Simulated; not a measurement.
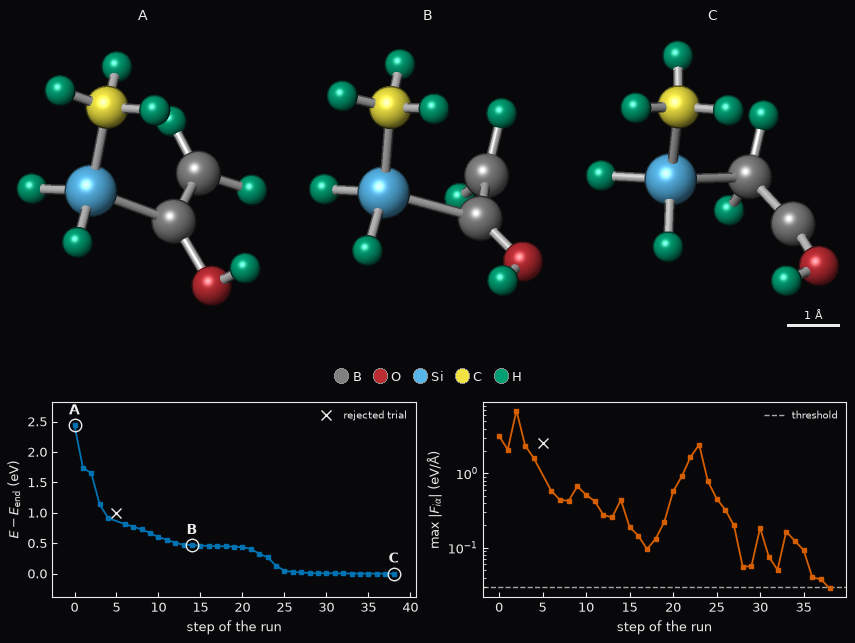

Frames of a relaxation of CH8B2OSi (coarse preliminary run), marked on the history of the run. A ball-and-stick model, seen from a free direction.

The start comes from a force field.

Theory: RKS PBE-D4/def2-SVP. Settings: force threshold 0.03 eV/Å; at most 200 steps.

What happens along the run?

Answer. Over 37 accepted moves (38 points after the start) the energy falls by 2.436 eV. The largest force component goes from 3.2 to 0.029 eV/Å. The line search rejected the trial step at point 5 of the run, counted from 0. The largest move after the best rigid fit is that of an H atom, 1.83 Å. By element the largest moves are H 1.83 Å, O 0.98 Å, B 0.95 Å, Si 0.68 Å, C 0.08 Å. Among the contacts that change: B–Si 3.108 → 2.080 Å, B–Si 2.002 → 2.552 Å, B–O 1.485 → 1.311 Å, H–Si 1.418 → 1.530 Å. New bonds form: B–Si (3.11 → 2.08 Å). Among the angles between lasting bonds that change: B–B–O 121.3° → 170.1°, B–O–H 101.5° → 115.1°, B–B–H 118.6° → 110.8°. The run took 54 s on 4 threads of Intel Xeon Platinum 8259CL @ 2.50GHz (shared host). From step 0 to 14: an H atom moves most (1.60 Å), energy −1.967 eV. From step 14 to 38: an H atom moves most (0.69 Å), energy −0.469 eV.

```
step  E − E(0), eV  largest force component, eV/Å      note
   0        0.0000                         3.1720          
   1       -0.6936                         2.0880          
   2       -0.7849                         6.9552          
   3       -1.2983                         2.3641          
   4       -1.5219                         1.5976          
   5       -1.4462                         2.5636  rejected
   6       -1.6221                         0.5827          
   7       -1.6648                         0.4408          
   8       -1.7093                         0.4279          
   9       -1.7673                         0.6710          
  10       -1.8367                         0.5161          
  11       -1.8772                         0.4229          
  13       -1.9593                         0.2569          
  14       -1.9671                         0.4417          
  16       -1.9811                         0.1463          
  17       -1.9843                         0.0962          
  19       -1.9931                         0.2248          
  20       -2.0029                         0.5713          
  22       -2.1095                         1.6510          
  23       -2.1681                         2.4316          
  25       -2.3886                         0.4587          
  26       -2.4094                         0.3246          
  28       -2.4278                         0.0560          
  29       -2.4279                         0.0567          
  31       -2.4312                         0.0762          
  32       -2.4322                         0.0507          
  34       -2.4344                         0.1237          
  35       -2.4352                         0.0932          
  37       -2.4356                         0.0378          
  38       -2.4357                         0.0285
```
